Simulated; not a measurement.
# Nudged elastic band, with input and output: CH₅Ga

System: CH₅Ga.
Method: RHF/def2-TZVP.

One setting was made poor on purpose. It belongs to a series of runs on one base structure; here: band between the two ends. Figures and captions count atoms from 1; the log counts them from 0 in places.

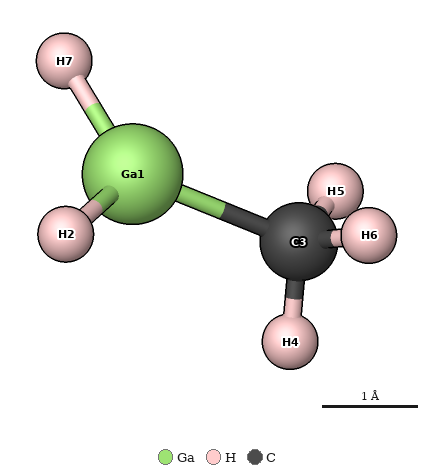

**Figure 1.** The input geometry (ball-and-stick view, seen at a tilt; atoms are numbered from 1 in the order of the input). Sticks mark near contacts.

**The input**
```yaml
crystal:
  periodic: [false, false, false]
  atoms:
    - { symbol: Ga, position_ang: [0.274531, -0.063343, 0.486828] }
    - { symbol: H, position_ang: [-0.148554, -0.422965, 1.968723] }
    - { symbol: C, position_ang: [2.200913, 0.060358, 0.008616] }
    - { symbol: H, position_ang: [2.692781, -0.891251, 0.190941] }
    - { symbol: H, position_ang: [2.355241, 0.331786, -1.02851] }
    - { symbol: H, position_ang: [2.697057, 0.796658, 0.634709] }
    - { symbol: H, position_ang: [-0.86187, 0.188659, -0.584106] }
basis:
  gaussian: { orbitals: def2-TZVP }
hamiltonian:
  xc: hf
neb:
  order_check: false
  images: 7
  f_tol: 0.03
  max_iterations: 60
  spring: 50.0
  final_atoms:
    - { symbol: Ga, position_ang: [-1.97641192, -0.1821473, 0.17468544] }
    - { symbol: H, position_ang: [2.03276878, 0.18913604, 1.5446975] }
    - { symbol: C, position_ang: [2.51034183, 0.10086792, 0.57652584] }
    - { symbol: H, position_ang: [2.27496432, -0.86204869, 0.1407275] }
    - { symbol: H, position_ang: [2.15670376, 0.88818293, -0.07738337] }
    - { symbol: H, position_ang: [3.58269737, 0.18837624, 0.69697023] }
    - { symbol: H, position_ang: [-1.37096514, -0.32246514, -1.37902213] }
  initial_path:
    images:
      - { positions_ang: [[0.274531, -0.063343, 0.486828], [-0.148554, -0.422965, 1.968723], [2.200913, 0.060358, 0.008616], [2.692781, -0.891251, 0.190941], [2.355241, 0.331786, -1.02851], [2.697057, 0.796658, 0.634709], [-0.86187, 0.188659, -0.584106]] }
      - { positions_ang: [[0.2056145, -0.05643083, 0.36738672], [0.14850321, -0.31830396, 1.83662349], [2.18684578, 0.05088851, 0.10376088], [2.64479681, -0.92219518, 0.19805038], [2.26342993, 0.37984221, -0.9185135], [2.74870348, 0.74311624, 0.71961196], [-0.98779471, 0.12298501, -0.62971893]] }
      - { positions_ang: [[0.13669799, -0.04951866, 0.24794544], [0.44556042, -0.21364292, 1.70452397], [2.17277857, 0.04141902, 0.19890576], [2.59681263, -0.95313935, 0.20515977], [2.17161886, 0.42789841, -0.808517], [2.80034996, 0.68957448, 0.80451492], [-1.11371943, 0.05731102, -0.67533185]] }
      - { positions_ang: [[0.06778149, -0.04260649, 0.12850416], [0.74261763, -0.10898188, 1.57242446], [2.15871135, 0.03194953, 0.29405064], [2.54882844, -0.98408353, 0.21226915], [2.0798078, 0.47595462, -0.6985205], [2.85199644, 0.63603272, 0.88941788], [-1.23964414, -0.00836297, -0.72094478]] }
      - { positions_ang: [[-0.00113501, -0.03569432, 0.00906288], [1.03967484, -0.00432084, 1.44032494], [2.14464413, 0.02248004, 0.38919552], [2.50084425, -1.0150277, 0.21937854], [1.98799673, 0.52401083, -0.58852401], [2.90364291, 0.58249095, 0.97432083], [-1.36556885, -0.07403696, -0.76655771]] }
      - { positions_ang: [[-0.49495424, -0.07230756, 0.05046852], [1.28794832, 0.04404338, 1.46641808], [2.23606856, 0.04207701, 0.4360281], [2.44437427, -0.97678295, 0.19971578], [2.03017349, 0.61505385, -0.46073885], [3.07340653, 0.48396228, 0.90498318], [-1.36691792, -0.136144, -0.91967381]] }
      - { positions_ang: [[-0.98877346, -0.10892081, 0.09187416], [1.53622181, 0.0924076, 1.49251122], [2.32749298, 0.06167398, 0.48286068], [2.38790428, -0.93853819, 0.18005302], [2.07235025, 0.70609688, -0.33295369], [3.24317014, 0.3854336, 0.83564553], [-1.368267, -0.19825105, -1.07278992]] }
      - { positions_ang: [[-1.48259269, -0.14553406, 0.1332798], [1.78449529, 0.14077182, 1.51860436], [2.41891741, 0.08127095, 0.52969326], [2.3314343, -0.90029344, 0.16039026], [2.114527, 0.79713991, -0.20516853], [3.41293375, 0.28690492, 0.76630788], [-1.36961607, -0.26035809, -1.22590603]] }
      - { positions_ang: [[-1.97641192, -0.1821473, 0.17468544], [2.03276878, 0.18913604, 1.5446975], [2.51034183, 0.10086792, 0.57652584], [2.27496432, -0.86204869, 0.1407275], [2.15670376, 0.88818293, -0.07738337], [3.58269737, 0.18837624, 0.69697023], [-1.37096514, -0.32246514, -1.37902213]] }
```

Launched with:
```bash
dft run input.yaml --threads 2 --pin off --max-ram 3072MiB --backend cpu --events-out ev --progress --plain --runs-dir out
```

**What the program printed**
```
Engine: dft, aarch64-unknown-linux-gnu
Functional definition: HF
  exchange = exact_x
  correlation = 0
935 factors; their error is unknown
mean field evaluation 1: about -53440.9976 eV, gradient 2.7e1 eV
mean field evaluation 2: about -53442.5611 eV, gradient 1.3e1 eV
mean field evaluation 4: about -53442.9503 eV, gradient 1.2e0 eV
mean field evaluation 8: about -53443.7558 eV, gradient 4.6e-1 eV
mean field -53443.75590214 eV, -1964.0218039249 hartree, gradient 1.3e-5 eV, S^2 0.000000; 0 other end points of the search recorded, 0 dependent functions left out
the calculation of the forces begins
reference -53443.75590214 eV, -1964.0218039249 hartree; 21, 21 occupied and 88, 88 virtual orbitals, 935 factors
935 factors; their error is unknown
mean field evaluation 16: about -53442.4867 eV, gradient 8.6e0 eV
mean field -53443.50361711 eV, -1964.0125326211 hartree, gradient 1.0e-5 eV, S^2 0.000000; 0 other end points of the search recorded, 0 dependent functions left out
[... from here on the field's lines of each further geometry are left out, up to the last ...]
NEB iter   1: max|band force component| = 1.175e1 eV/Å  barrier→ = 6.1018 eV  barrier← = 5.8495 eV  Δτ_max = 0.1937 Å  (403 SCF iters)
NEB iter   2: max|band force component| = 4.601e0 eV/Å  barrier→ = 4.9737 eV  barrier← = 4.7215 eV  Δτ_max = 0.1953 Å  (266 SCF iters)
NEB iter   3: max|band force component| = 3.039e0 eV/Å  barrier→ = 3.6697 eV  barrier← = 3.4174 eV  Δτ_max = 0.1957 Å  (233 SCF iters)
NEB iter   4: max|band force component| = 2.176e0 eV/Å  barrier→ = 3.5766 eV  barrier← = 3.3243 eV  Δτ_max = 0.2000 Å  (229 SCF iters)
NEB iter   5: max|band force component| = 1.611e0 eV/Å  barrier→ = 3.6909 eV  barrier← = 3.4386 eV  Δτ_max = 0.2000 Å  (226 SCF iters)
NEB iter   6: max|band force component| = 3.569e0 eV/Å  barrier→ = 3.6575 eV  barrier← = 3.4052 eV  Δτ_max = 0.1003 Å  (223 SCF iters)
NEB iter   7: max|band force component| = 1.754e0 eV/Å  barrier→ = 3.6223 eV  barrier← = 3.3700 eV  Δτ_max = 0.2000 Å  (214 SCF iters)
NEB iter   8: max|band force component| = 5.519e-1 eV/Å  barrier→ = 3.6100 eV  barrier← = 3.3578 eV  Δτ_max = 0.2000 Å  (229 SCF iters)
NEB iter   9: max|band force component| = 7.493e-1 eV/Å  barrier→ = 3.1536 eV  barrier← = 2.9014 eV  Δτ_max = 0.0998 Å  (222 SCF iters)
NEB iter  10: max|band force component| = 1.904e0 eV/Å  barrier→ = 3.2707 eV  barrier← = 3.0185 eV  CI = image 3  Δτ_max = 0.2000 Å  (211 SCF iters)
NEB iter  11: max|band force component| = 9.997e-1 eV/Å  barrier→ = 3.6826 eV  barrier← = 3.4303 eV  CI = image 3  Δτ_max = 0.1988 Å  (225 SCF iters)
NEB iter  12: max|band force component| = 6.519e-1 eV/Å  barrier→ = 3.6217 eV  barrier← = 3.3695 eV  CI = image 3  Δτ_max = 0.0966 Å  (232 SCF iters)
NEB iter  13: max|band force component| = 1.890e-1 eV/Å  barrier→ = 3.6128 eV  barrier← = 3.3605 eV  CI = image 3  Δτ_max = 0.0424 Å  (212 SCF iters)
NEB iter  14: max|band force component| = 9.822e-2 eV/Å  barrier→ = 3.6109 eV  barrier← = 3.3586 eV  CI = image 3  Δτ_max = 0.0384 Å  (215 SCF iters)
NEB iter  15: max|band force component| = 1.928e-2 eV/Å  barrier→ = 3.6107 eV  barrier← = 3.3584 eV  CI = image 3  Δτ_max = 0.0085 Å  (217 SCF iters)
NEB iter  16: max|band force component| = 3.236e-2 eV/Å  barrier→ = 3.6106 eV  barrier← = 3.3583 eV  CI = image 3  Δτ_max = 0.0366 Å  (34 SCF iters)
NEB iter  17: max|band force component| = 3.053e-2 eV/Å  barrier→ = 3.6106 eV  barrier← = 3.3583 eV  CI = image 3  Δτ_max = 0.0262 Å  (214 SCF iters)
the calculation of the forces begins
reference -53443.50310836 eV, -1964.0125139246 hartree; 21, 21 occupied and 88, 88 virtual orbitals, 935 factors
935 factors; their error is unknown
mean field evaluation 1056: about -53440.1453 eV, gradient 2.1e-4 eV
mean field -53440.14534283 eV, -1963.8891183175 hartree, gradient 1.3e-5 eV, S^2 0.000000; 1 other end points of the search recorded, 0 dependent functions left out
the calculation of the forces begins
reference -53440.14534283 eV, -1963.8891183175 hartree; 21, 21 occupied and 88, 88 virtual orbitals, 935 factors
NEB iter  18: max|band force component| = 1.880e-2 eV/Å  barrier→ = 3.6106 eV  barrier← = 3.3583 eV  CI = image 3  Δτ_max = 0.0000 Å  (585 SCF iters)
```

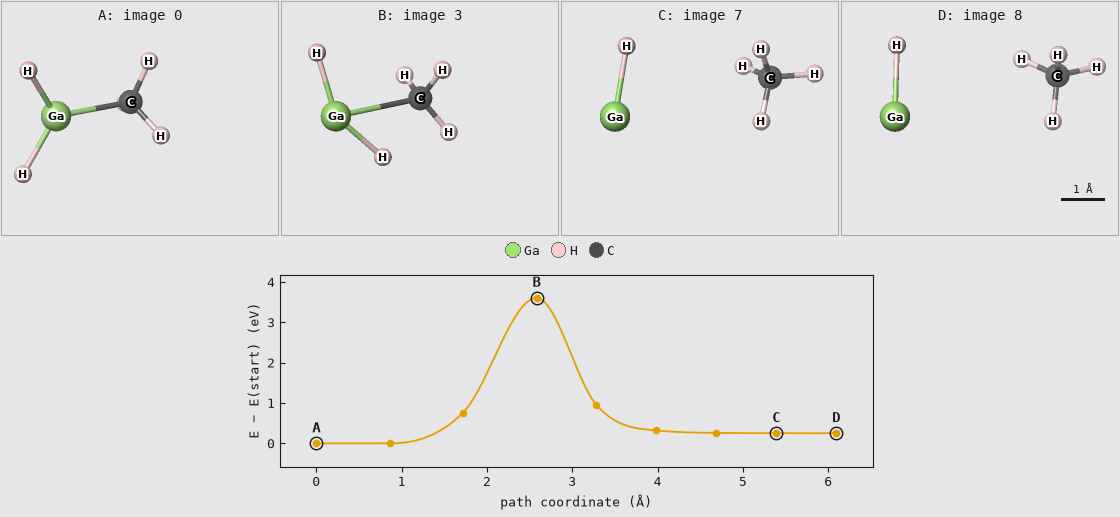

**Figure 2.** Images of the last band (counted from 0; ball-and-stick, seen at a tilt) above the energy along the path; the line is a cubic interpolation that uses the forces. The highest image is number 3, 3.611 eV above the start and 3.358 eV above the end (the climbing image); the end lies 0.252 eV above the start. The path is 6.09 Å long. The band converged in 18 iterations.

```
Total energy: -53440.14534283 eV, -1963.8891183175 hartree
Atom 0 at    -0.247706    -0.005330     0.583419 Å, force    -0.002606     0.001674    -0.003260 eV/Å
Atom 1 at     0.948485     0.297883     1.527706 Å, force    -0.000390    -0.002239     0.002712 eV/Å
Atom 2 at     2.047894     0.033659     0.206948 Å, force     0.004030    -0.000057     0.003935 eV/Å
Atom 3 at     2.228162    -0.969561    -0.163335 Å, force    -0.002889    -0.000377    -0.002319 eV/Å
Atom 4 at     2.127154     0.762491    -0.592042 Å, force     0.001382     0.000901    -0.003247 eV/Å
Atom 5 at     2.761158     0.267553     0.985293 Å, force    -0.000216     0.001524    -0.000110 eV/Å
Atom 6 at    -0.655048    -0.386793    -0.870789 Å, force     0.000689    -0.001426     0.002290 eV/Å
Dipole moment:     0.025737    -0.019566    -0.083040 e Å
this run last wrote the band of iteration 18 to [file]; this run last wrote the band within `neb.f_tol` of iteration 15 to [file]
```

**The last band as extended XYZ (Å, eV, eV/Å)**
```
7
Properties=species:S:1:pos:R:3:forces:R:3 image=0 energy=-53443.75590
Ga    0.2745   -0.0633    0.4868    0.0020   0.0004  -0.0014
H    -0.1486   -0.4230    1.9687    0.0005  -0.0002   0.0006
C     2.2009    0.0604    0.0086    0.0003  -0.0004   0.0015
H     2.6928   -0.8913    0.1909   -0.0009  -0.0003   0.0000
H     2.3552    0.3318   -1.0285   -0.0010   0.0002  -0.0005
H     2.6971    0.7967    0.6347   -0.0009   0.0002   0.0001
H    -0.8619    0.1887   -0.5841   -0.0001   0.0001  -0.0004
7
Properties=species:S:1:pos:R:3:forces:R:3 image=1 energy=-53443.75595
Ga    0.2787   -0.0410    0.5076   -0.0006   0.0001   0.0002
H    -0.1837    0.0049    2.0197   -0.0002  -0.0001  -0.0003
C     2.2037    0.0560    0.0188    0.0006   0.0000  -0.0003
H     2.5754   -0.9471   -0.1790    0.0001   0.0000   0.0001
H     2.3533    0.6364   -0.8853   -0.0001  -0.0001   0.0000
H     2.8070    0.4806    0.8125    0.0001   0.0000   0.0000
H    -0.8244   -0.1899   -0.6171    0.0001   0.0001   0.0002
7
Properties=species:S:1:pos:R:3:forces:R:3 image=2 energy=-53442.98974
Ga    0.1544   -0.0297    0.4510    1.2215  -0.0003  -0.3651
H     0.4177    0.3094    1.9208   -1.5672   0.1551   1.1730
C     2.0947    0.0139    0.0730    0.1442  -0.0798  -0.4226
H     2.3840   -0.9596   -0.2968    0.4324  -0.0338  -0.3432
H     2.2698    0.7737   -0.6757    0.4339  -0.0601  -0.3377
H     2.6814    0.2466    0.9588   -0.2179  -0.0460  -0.1359
H    -0.7918   -0.3544   -0.7539   -0.4468   0.0649   0.4315
7
Properties=species:S:1:pos:R:3:forces:R:3 image=3 energy=-53440.14534
Ga   -0.2477   -0.0053    0.5834   -0.0026   0.0017  -0.0033
H     0.9485    0.2979    1.5277   -0.0004  -0.0022   0.0027
C     2.0479    0.0337    0.2069    0.0040  -0.0001   0.0039
H     2.2282   -0.9696   -0.1633   -0.0029  -0.0004  -0.0023
H     2.1272    0.7625   -0.5920    0.0014   0.0009  -0.0032
H     2.7612    0.2676    0.9853   -0.0002   0.0015  -0.0001
H    -0.6550   -0.3868   -0.8708    0.0007  -0.0014   0.0023
7
Properties=species:S:1:pos:R:3:forces:R:3 image=4 energy=-53442.80196
Ga   -0.6330   -0.0063    0.6544   -1.5776  -0.0169   0.2927
H     1.2617    0.2372    1.1562    1.2865  -0.3195  -1.5050
C     2.0665    0.0754    0.3594    0.0576   0.1625   0.6232
H     2.1436   -0.9345   -0.0428   -0.3467   0.1665   0.4365
H     2.0438    0.7604   -0.4877   -0.3358   0.0344   0.4703
H     2.9234    0.2852    0.9682    0.6754   0.0266  -0.0584
H    -0.5960   -0.4175   -0.9305    0.2406  -0.0535  -0.2592
7
Properties=species:S:1:pos:R:3:forces:R:3 image=5 energy=-53443.43554
Ga   -1.2054   -0.1054    0.5419   -0.1702  -0.0168  -0.0235
H     1.4343    0.2133    1.1669    0.0620   0.0036  -0.0031
C     2.2176    0.1009    0.4248    0.0436   0.0075   0.0273
H     2.1909   -0.8972    0.0075    0.0097   0.0045   0.0195
H     2.0805    0.8229   -0.3694    0.0102   0.0061   0.0186
H     3.1650    0.2694    0.9176    0.0735  -0.0004  -0.0261
H    -0.6728   -0.4040   -1.0121   -0.0289  -0.0046  -0.0126
7
Properties=species:S:1:pos:R:3:forces:R:3 image=6 energy=-53443.49541
Ga   -1.6036   -0.2296    0.3732   -0.0186  -0.0021  -0.0060
H     1.6656    0.2626    1.3136    0.0086   0.0029   0.0043
C     2.3579    0.1036    0.4951    0.0058  -0.0046   0.0066
H     2.2229   -0.8916    0.0904    0.0035   0.0016   0.0036
H     2.1779    0.8339   -0.2832    0.0019   0.0030   0.0029
H     3.3694    0.2088    0.8654    0.0099   0.0005  -0.0067
H    -0.9800   -0.2879   -1.1774   -0.0111  -0.0015  -0.0047
7
Properties=species:S:1:pos:R:3:forces:R:3 image=7 energy=-53443.50311
Ga   -1.8264   -0.2562    0.2453   -0.0009  -0.0013  -0.0015
H     1.8398    0.1710    1.4351    0.0042   0.0015   0.0020
C     2.4436    0.0581    0.5427    0.0004  -0.0001   0.0039
H     2.4872   -0.9877    0.2653    0.0009  -0.0001  -0.0001
H     2.0090    0.6281   -0.2686   -0.0007  -0.0015  -0.0005
H     3.4444    0.4195    0.7420    0.0018   0.0001  -0.0009
H    -1.1874   -0.0328   -1.2846   -0.0057   0.0014  -0.0029
7
Properties=species:S:1:pos:R:3:forces:R:3 image=8 energy=-53443.50362
Ga   -1.9764   -0.1821    0.1747    0.0021  -0.0002  -0.0015
H     2.0328    0.1891    1.5447    0.0006  -0.0002  -0.0022
C     2.5103    0.1009    0.5765    0.0014   0.0002   0.0030
H     2.2750   -0.8620    0.1407    0.0002  -0.0008   0.0004
H     2.1567    0.8882   -0.0774    0.0000   0.0011  -0.0002
H     3.5827    0.1884    0.6970   -0.0024  -0.0003  -0.0006
H    -1.3710   -0.3225   -1.3790   -0.0018   0.0002   0.0011
```

**Key numbers**

```tsv
quantity	value
outcome	converged
highest image above the start	3.611 eV
highest image above the end	3.358 eV
hardware	2 threads of Arm Neoverse V1, 24 GiB of memory available, shared host
wall time	1.7 min (CPU time 3.3 min)
peak memory	0.27 GiB
```

**Remarks**

A deliberately poor setting: spring. Whether the highest image is a saddle point, and of what order, was not checked.
